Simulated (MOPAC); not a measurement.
# Geometry relaxation, with input and output: SiF2

The run: geometry relaxation of SiF2, multiplicity 3, SMILES F[Si]F. Method and program: PM7, unrestricted, dispersion built in (MOPAC 23.2.5).

The geometry was optimised with PM7.

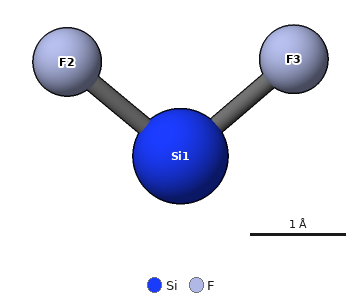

**Figure 1.** The input geometry (ball-and-stick view, seen on its broad side; atoms are numbered from 1 in the order of the input).

**Key numbers**

| quantity | value |
| --- | --- |
| outcome | converged |
| heat of formation | −126.65 kcal/mol |
| basis functions | 17 |
| largest force | 0.001 eV/Å |
| ⟨S²⟩ | 2.001 |
| dipole moment | 0.82 D |
| hardware | 1 thread of Arm Neoverse V2, 24 GiB of memory available, shared host |
| peak memory | 0.12 GiB |

**Notes**

Notes on the run: HEAT OF FORMATION IS ESSENTIALLY STATIONARY. MOPAC's energies along a path are heats of formation.

**Input file (mol.mop)**
```
PM7 EF TRIPLET GNORM=0.01 UHF CYCLES=200 AUX(PRECISION=6) T=10M THREADS=1
F2Si

Si -0.008441 1 0.071469 1 -0.692779 1
F 1.172689 1 -0.020640 1 0.337304 1
F -1.226537 1 0.032529 1 0.296825 1
```

Command:
```bash
mopac mol.mop
```

**Log**
```
MOPAC v23.2.5
PM7 CALCULATION RESULTS

 *  PM7        - The PM7 Hamiltonian to be used
 *  TRIPLET    - SPIN STATE DEFINED AS A TRIPLET
 *  UHF        - UNRESTRICTED HARTREE-FOCK CALCULATION
 *  EF         - USE EF ROUTINE FOR MINIMUM SEARCH
 *  THREADS=1  - MULTI-THREADING NOT USED
 *  CYCLES=    - DO A MAXIMUM OF 200 STEPS
 *  GNORM      - EXIT WHEN GRADIENT NORM DROPS BELOW 0.010
 *  AUX        - OUTPUT AUXILIARY INFORMATION
PM7 EF TRIPLET GNORM=0.01 UHF CYCLES=200 AUX(PRECISION=6) T=10M THREADS=1
 F2Si

   ATOM   CHEMICAL          X               Y               Z
  NUMBER   SYMBOL      (ANGSTROMS)     (ANGSTROMS)     (ANGSTROMS)

     1      Si         -0.00844100  *   0.07146900  *  -0.69277900  *
     2       F          1.17268900  *  -0.02064000  *   0.33730400  *
     3       F         -1.22653700  *   0.03252900  *   0.29682500  *

          CARTESIAN COORDINATES

    NO.       ATOM           X           Y           Z

     1        Si         -0.0084      0.0715     -0.6928
     2         F          1.1727     -0.0206      0.3373
     3         F         -1.2265      0.0325      0.2968

           Empirical Formula: Si F2  =     3 atoms

      MOLECULAR POINT GROUP   :   C2v

 TRIPLET STATE CALCULATION

          UHF CALCULATION, NO. OF ALPHA ELECTRONS =   10
                           NO. OF BETA  ELECTRONS =    8

          Geometry optimization using EF

          DIAGONAL MATRIX USED AS START HESSIAN
```

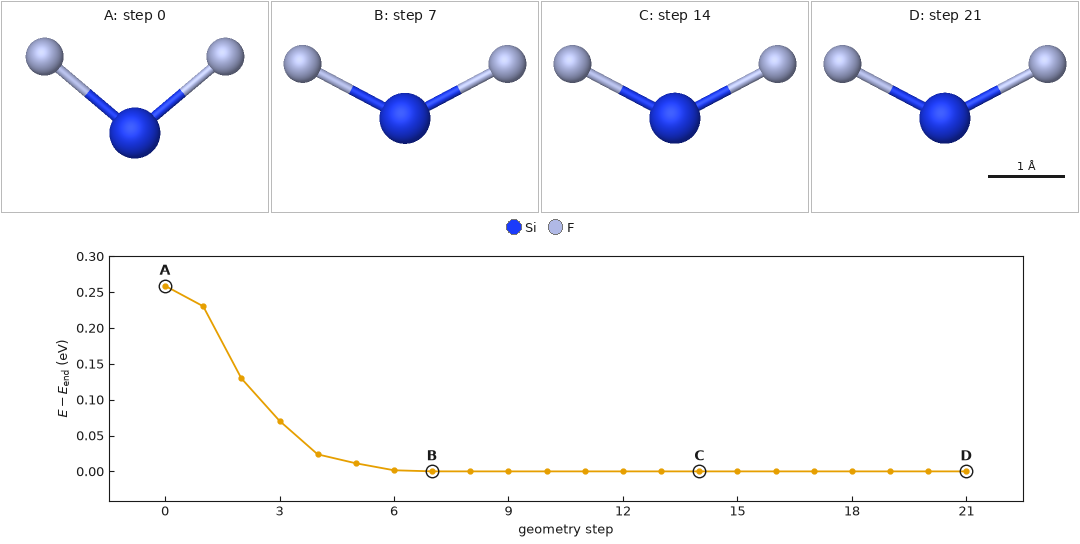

**Figure 2.** Frames of the relaxation (ball-and-stick view, seen at a tilt) above the curves, on which the letters mark them (steps are counted from 0).

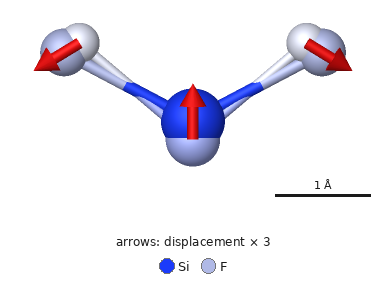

**Figure 3.** Start (faint) and end (solid) with the displacements as red arrows, magnified 3 times (ball-and-stick view, seen at a tilt). The two geometries are laid on each other by the best rigid fit. Si1 moves most after the best rigid fit: 0.20 Å. Largest moves by element: Si 0.20 Å, F 0.19 Å. Among the contacts that change: Si1–F2 1.570 → 1.539 Å. Among the angles that change: F2–Si1–F3 99.7° → 124.4°. The energy falls by 0.259 eV in 21 geometry steps. The largest force component goes from 2.1 to 0.00064 eV/Å. (Atoms are counted from 1 in the order of the input.)

```
 CYCLE:     1 TIME:   0.008 TIME LEFT: 10.00M  GRAD.:    58.527 HEAT: -120.6863
 CYCLE:     2 TIME:   0.004 TIME LEFT: 10.00M  GRAD.:    84.541 HEAT: -121.3444
 CYCLE:     3 TIME:   0.000 TIME LEFT: 10.00M  GRAD.:    29.574 HEAT: -123.6619
 CYCLE:     4 TIME:   0.004 TIME LEFT: 10.00M  GRAD.:    19.420 HEAT: -125.0287
 CYCLE:     5 TIME:   0.000 TIME LEFT: 10.00M  GRAD.:    25.459 HEAT: -126.1067
 CYCLE:     6 TIME:   0.004 TIME LEFT: 10.00M  GRAD.:    27.751 HEAT: -126.3936
 CYCLE:     7 TIME:   0.000 TIME LEFT: 10.00M  GRAD.:     8.963 HEAT: -126.6188
 CYCLE:     8 TIME:   0.004 TIME LEFT: 10.00M  GRAD.:     1.841 HEAT: -126.6535
 CYCLE:     9 TIME:   0.000 TIME LEFT: 10.00M  GRAD.:     0.353 HEAT: -126.6545
 CYCLE:    10 TIME:   0.004 TIME LEFT: 10.00M  GRAD.:     0.127 HEAT: -126.6546
 CYCLE:    11 TIME:   0.004 TIME LEFT: 10.00M  GRAD.:     0.044 HEAT: -126.6547
 CYCLE:    12 TIME:   0.000 TIME LEFT: 10.00M  GRAD.:     0.023 HEAT: -126.6547
 CYCLE:    13 TIME:   0.000 TIME LEFT: 10.00M  GRAD.:     0.023 HEAT: -126.6547
 CYCLE:    14 TIME:   0.004 TIME LEFT: 10.00M  GRAD.:     0.022 HEAT: -126.6547
 CYCLE:    15 TIME:   0.004 TIME LEFT: 10.00M  GRAD.:     0.023 HEAT: -126.6547
 CYCLE:    16 TIME:   0.000 TIME LEFT: 10.00M  GRAD.:     0.025 HEAT: -126.6547
 CYCLE:    17 TIME:   0.004 TIME LEFT: 10.00M  GRAD.:     0.022 HEAT: -126.6547
 CYCLE:    18 TIME:   0.000 TIME LEFT: 10.00M  GRAD.:     0.022 HEAT: -126.6547
 CYCLE:    19 TIME:   0.000 TIME LEFT: 10.00M  GRAD.:     0.022 HEAT: -126.6547
 CYCLE:    20 TIME:   0.004 TIME LEFT: 10.00M  GRAD.:     0.022 HEAT: -126.6547
 CYCLE:    21 TIME:   0.004 TIME LEFT: 10.00M  GRAD.:     0.022 HEAT: -126.6547
 CYCLE:    22 TIME:   0.000 TIME LEFT: 10.00M  GRAD.:     0.022 HEAT: -126.6547

 HEAT OF FORMATION IS ESSENTIALLY STATIONARY

 -------------------------------------------------------------------------------
 PM7 EF TRIPLET GNORM=0.01 UHF CYCLES=200 AUX(PRECISION=6) T=10M THREADS=1
 F2Si

     GEOMETRY OPTIMISED USING EIGENVECTOR FOLLOWING (EF).
     SCF FIELD WAS ACHIEVED

                              PM7 CALCULATION

          FINAL HEAT OF FORMATION =       -126.65466 KCAL/MOL =    -529.92311 KJ/MOL

          COSMO AREA              =         85.59 SQUARE ANGSTROMS
          COSMO VOLUME            =         71.95 CUBIC ANGSTROMS

          GRADIENT NORM           =          0.02230          =       0.01287 PER ATOM
          IONIZATION POTENTIAL    =         10.639562 EV
          ALPHA SOMO LUMO (EV)    =        -10.640  0.378
          BETA  SOMO LUMO (EV)    =        -15.879 -2.250
          NO. OF ALPHA ELECTRONS  =         10
          NO. OF BETA  ELECTRONS  =          8
          MOLECULAR WEIGHT        =         66.0823         POINT GROUP:  C2v

          MOLECULAR DIMENSIONS (Angstroms)

            Atom       Atom       Distance
            F     3    F     2     2.72295
            F     2   Si     1     0.71769
           Si     1    F     3     0.00000

          SCF CALCULATIONS        =         24

          WALL-CLOCK TIME         =      0.059 SECONDS
          COMPUTATION TIME        =      0.031 SECONDS

   ATOM   CHEMICAL          X               Y               Z
  NUMBER   SYMBOL      (ANGSTROMS)     (ANGSTROMS)     (ANGSTROMS)

     1      Si         -0.01178286  *   0.05961406  *  -0.51007495  *
     2       F          1.33605706  *  -0.01700871  *   0.22895979  *
     3       F         -1.38584183  *   0.04331163  *   0.18302717  *

                             CARTESIAN COORDINATES

   1   Si       -0.011782862     0.059614057    -0.510074945
   2    F        1.336057060    -0.017008714     0.228959793
   3    F       -1.385841834     0.043311632     0.183027169

           Empirical Formula: Si F2  =     3 atoms

      MOLECULAR POINT GROUP   :   C2v

          ALPHA EIGENVALUES
 -41.84697 -41.82666 -17.43541 -17.09466 -16.98001 -16.62234 -16.36562 -15.92399
 -11.72702 -10.63956   0.37818   1.68260  19.10764  19.19540  19.93134  21.09356
  21.18205

           BETA EIGENVALUES
 -41.68562 -41.64367 -17.53601 -17.02347 -16.82515 -16.50684 -16.32099 -15.87891
  -2.25007  -1.60353   0.70657   1.68442  20.05327  20.11129  20.64141  21.70287
  21.72266

              NET ATOMIC CHARGES AND DIPOLE CONTRIBUTIONS

  ATOM NO.   TYPE          CHARGE      No. of ELECS.   s-Pop       p-Pop       d-Pop
    1         Si           0.485808        3.5142     0.67995     2.60281     0.23143
    2          F          -0.242905        7.2429     1.91292     5.32999
    3          F          -0.242903        7.2429     1.91292     5.32999
 DIPOLE           X         Y         Z       TOTAL
 POINT-CHG.     0.031     0.108    -1.671     1.675
 HYBRID        -0.016    -0.055     0.851     0.853
 SUM            0.015     0.053    -0.820     0.822

          ATOMIC ORBITAL ELECTRON POPULATIONS

     Atom    s        px        py        pz      x^2-y^2     xz        z^2       yz        xy
    1 Si   0.67995   0.59502   1.09868   0.90911   0.05277   0.06883   0.03889   0.01595   0.05499
    2  F   1.91292   1.60124   1.91365   1.81510
    3  F   1.91292   1.58859   1.91464   1.82676

                    (SZ)    =    1.000000
                    (S**2)  =    2.001224

          ATOMIC ORBITAL SPIN POPULATIONS

    Atom   Total    s     px     py     pz   x^2-y^2  xz     z^2    yz     xy
         Atomic
    1 Si  1.8535  0.320  0.015  0.898  0.618  0.000  0.000  0.002  0.002 -0.002
    2  F  0.0733  0.001  0.010  0.050  0.012
    3  F  0.0733  0.001  0.009  0.050  0.013

 *                    *
 * JOB ENDED NORMALLY *
 *                    *

 TOTAL JOB TIME:             0.06 SECONDS

 == MOPAC DONE ==
```

**Trajectory as extended XYZ (Å, eV, eV/Å), 22 frames, from step=0 to step=21**
```
3
Properties=species:S:1:pos:R:3:forces:R:3 step=0 energy=-5.23345
Si   -0.0084    0.0715   -0.6928   -0.0375  -0.1340   2.0671
F     1.1727   -0.0206    0.3373   -0.0199   0.0678  -1.0336
F    -1.2265    0.0325    0.2968    0.0574   0.0662  -1.0335
3
Properties=species:S:1:pos:R:3:forces:R:3 step=1 energy=-5.26199
Si   -0.0091    0.0665   -0.6171   -0.0489   0.1069  -1.6196
F     1.1725   -0.0176    0.2909    2.2005  -0.1037   0.8767
F    -1.2255    0.0355    0.2512   -2.1516  -0.0033   0.7428
3
Properties=species:S:1:pos:R:3:forces:R:3 step=2 energy=-5.36249
Si   -0.0104    0.0674   -0.6302    0.0742  -0.0059   0.0694
F     1.2009   -0.0188    0.3000    0.8652  -0.0153  -0.0464
F    -1.2524    0.0356    0.2580   -0.9394   0.0212  -0.0230
3
Properties=species:S:1:pos:R:3:forces:R:3 step=3 energy=-5.42176
Si   -0.0085    0.0661   -0.6098   -0.1502  -0.0348   0.5829
F     1.2408   -0.0188    0.2873    0.3562   0.0080  -0.2383
F    -1.2946    0.0373    0.2459   -0.2060   0.0268  -0.3446
3
Properties=species:S:1:pos:R:3:forces:R:3 step=4 energy=-5.46851
Si   -0.0158    0.0633   -0.5658    0.4656  -0.0555   0.7018
F     1.3022   -0.0186    0.2642   -0.4637   0.0422  -0.4978
F    -1.3472    0.0404    0.2155   -0.0019   0.0133  -0.2041
3
Properties=species:S:1:pos:R:3:forces:R:3 step=5 energy=-5.48095
Si   -0.0044    0.0606   -0.5270   -0.7004  -0.0163   0.4775
F     1.3317   -0.0174    0.2370   -0.0399   0.0045  -0.0577
F    -1.3904    0.0426    0.1957    0.7402   0.0118  -0.4199
3
Properties=species:S:1:pos:R:3:forces:R:3 step=6 energy=-5.49071
Si   -0.0116    0.0602   -0.5195   -0.0142  -0.0155   0.2431
F     1.3345   -0.0173    0.2347   -0.1686   0.0115  -0.1232
F    -1.3846    0.0429    0.1888    0.1828   0.0039  -0.1199
3
Properties=species:S:1:pos:R:3:forces:R:3 step=7 energy=-5.49221
Si   -0.0123    0.0597   -0.5119    0.0549  -0.0030   0.0299
F     1.3353   -0.0171    0.2302   -0.0341   0.0026  -0.0291
F    -1.3844    0.0432    0.1840   -0.0208   0.0004  -0.0007
3
Properties=species:S:1:pos:R:3:forces:R:3 step=8 energy=-5.49226
Si   -0.0119    0.0595   -0.5091    0.0104   0.0003  -0.0065
F     1.3369   -0.0170    0.2284   -0.0048   0.0000   0.0013
F    -1.3865    0.0434    0.1824   -0.0056  -0.0003   0.0052
3
Properties=species:S:1:pos:R:3:forces:R:3 step=9 energy=-5.49226
Si   -0.0118    0.0596   -0.5097   -0.0025   0.0004  -0.0033
F     1.3363   -0.0170    0.2288    0.0018  -0.0003   0.0031
F    -1.3861    0.0433    0.1828    0.0008  -0.0001   0.0002
3
Properties=species:S:1:pos:R:3:forces:R:3 step=10 energy=-5.49227
Si   -0.0118    0.0596   -0.5102   -0.0009   0.0001   0.0006
F     1.3359   -0.0170    0.2290    0.0004  -0.0001   0.0006
F    -1.3857    0.0433    0.1831    0.0006   0.0000  -0.0013
3
Properties=species:S:1:pos:R:3:forces:R:3 step=11 energy=-5.49227
Si   -0.0118    0.0596   -0.5101    0.0002   0.0001   0.0001
F     1.3360   -0.0170    0.2290   -0.0001  -0.0001   0.0006
F    -1.3858    0.0433    0.1831   -0.0001   0.0000  -0.0007
3
Properties=species:S:1:pos:R:3:forces:R:3 step=12 energy=-5.49227
Si   -0.0118    0.0596   -0.5101    0.0003   0.0001   0.0001
F     1.3360   -0.0170    0.2290   -0.0001  -0.0001   0.0006
F    -1.3858    0.0433    0.1830   -0.0001   0.0000  -0.0007
3
Properties=species:S:1:pos:R:3:forces:R:3 step=13 energy=-5.49227
Si   -0.0118    0.0596   -0.5101    0.0003   0.0001  -0.0001
F     1.3361   -0.0170    0.2290   -0.0001  -0.0001   0.0007
F    -1.3858    0.0433    0.1830   -0.0001   0.0000  -0.0006
3
Properties=species:S:1:pos:R:3:forces:R:3 step=14 energy=-5.49227
Si   -0.0118    0.0596   -0.5101    0.0002   0.0001   0.0002
F     1.3360   -0.0170    0.2290   -0.0001  -0.0001   0.0005
F    -1.3858    0.0433    0.1830   -0.0001   0.0000  -0.0008
3
Properties=species:S:1:pos:R:3:forces:R:3 step=15 energy=-5.49227
Si   -0.0118    0.0596   -0.5100    0.0003   0.0001  -0.0003
F     1.3361   -0.0170    0.2289   -0.0002  -0.0001   0.0008
F    -1.3859    0.0433    0.1830   -0.0001   0.0000  -0.0005
3
Properties=species:S:1:pos:R:3:forces:R:3 step=16 energy=-5.49227
Si   -0.0118    0.0596   -0.5101    0.0003   0.0001   0.0001
F     1.3361   -0.0170    0.2290   -0.0001  -0.0001   0.0006
F    -1.3858    0.0433    0.1830   -0.0001   0.0000  -0.0007
3
Properties=species:S:1:pos:R:3:forces:R:3 step=17 energy=-5.49227
Si   -0.0118    0.0596   -0.5101    0.0003   0.0001   0.0000
F     1.3361   -0.0170    0.2290   -0.0001  -0.0001   0.0006
F    -1.3858    0.0433    0.1830   -0.0001   0.0000  -0.0006
3
Properties=species:S:1:pos:R:3:forces:R:3 step=18 energy=-5.49227
Si   -0.0118    0.0596   -0.5101    0.0003   0.0001   0.0000
F     1.3361   -0.0170    0.2290   -0.0001  -0.0001   0.0006
F    -1.3858    0.0433    0.1830   -0.0001   0.0000  -0.0006
3
Properties=species:S:1:pos:R:3:forces:R:3 step=19 energy=-5.49227
Si   -0.0118    0.0596   -0.5101    0.0003   0.0001   0.0000
F     1.3361   -0.0170    0.2290   -0.0001  -0.0001   0.0006
F    -1.3858    0.0433    0.1830   -0.0001   0.0000  -0.0006
3
Properties=species:S:1:pos:R:3:forces:R:3 step=20 energy=-5.49227
Si   -0.0118    0.0596   -0.5101    0.0003   0.0001   0.0000
F     1.3361   -0.0170    0.2290   -0.0001  -0.0001   0.0006
F    -1.3858    0.0433    0.1830   -0.0001   0.0000  -0.0006
3
Properties=species:S:1:pos:R:3:forces:R:3 step=21 energy=-5.49227
Si   -0.0118    0.0596   -0.5101    0.0003   0.0001   0.0000
F     1.3361   -0.0170    0.2290   -0.0002  -0.0001   0.0006
F    -1.3858    0.0433    0.1830   -0.0001   0.0000  -0.0006
```
